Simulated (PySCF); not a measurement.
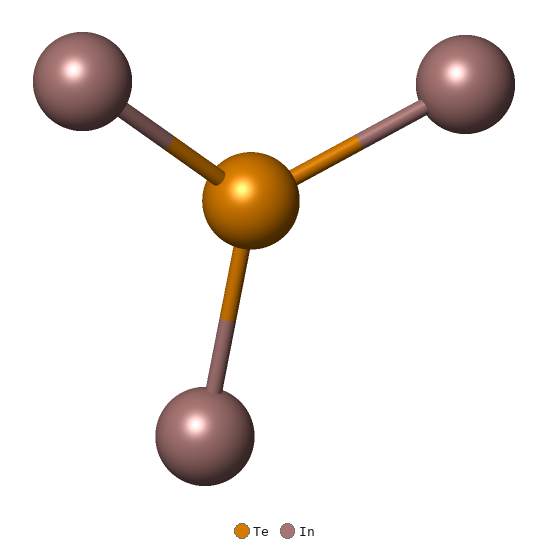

The picture shows a molecular structure as a ball-and-stick model.

The species has charge +1 and is a spin singlet. The geometry was computed by an optimisation with B3LYP/def2-SVP with core potentials.

Question: Count the atoms of each element.

Answer: In3Te(+), 4 atoms: 3 indium and 1 tellurium.

Question: How many sets of symmetry-equivalent atoms are there?

Answer: 2: 1 Te, 3 In.

Question: How many bonds of each kind are drawn?

Answer: 3 In–Te. Sticks follow a distance rule.

Question: Which point group does it belong to?

Answer: D3h.

Its softest mode lies under 30 cm⁻¹, so another, bent or twisted shape can't be ruled out.

Run time: the calculation behind this (4 atoms in its input) took 40 s on 4 threads (processor not recorded).
